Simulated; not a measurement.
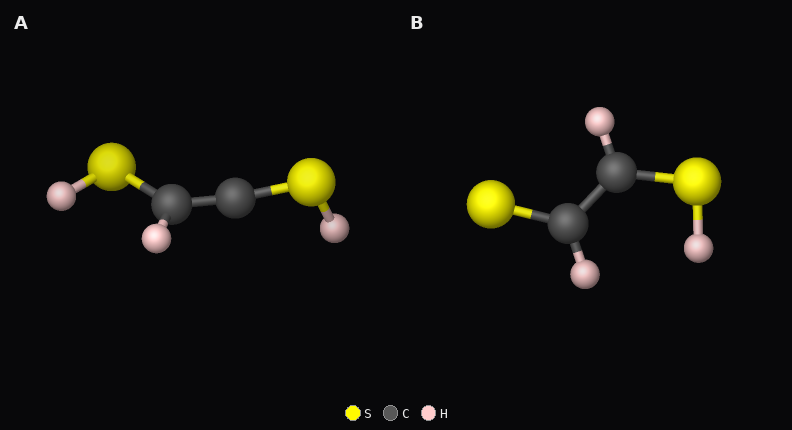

2 stationary structures of one formula. The species has charge +1 and is a spin singlet. Geometries: PBE0-D4/def2-TZVP. Electronic energies: RHF-CCSD(T) (frozen core)/def2-TZVPP, without zero-point energy. No frequency run is at hand to confirm each as a minimum. Each is one conformer, not always the lowest.

**Which is lowest in energy, and by how much?**

B is lowest (Cs); A lies 0.372 eV above it (C1).

Timing: of two timed runs behind this (CCSD(T)/def2-TZVPP; inputs of 7 atoms), the shorter took 46 s of wall time and the longer 48 s, on 2 threads of Arm Neoverse V2. The hosts were shared, and the program was a development build.
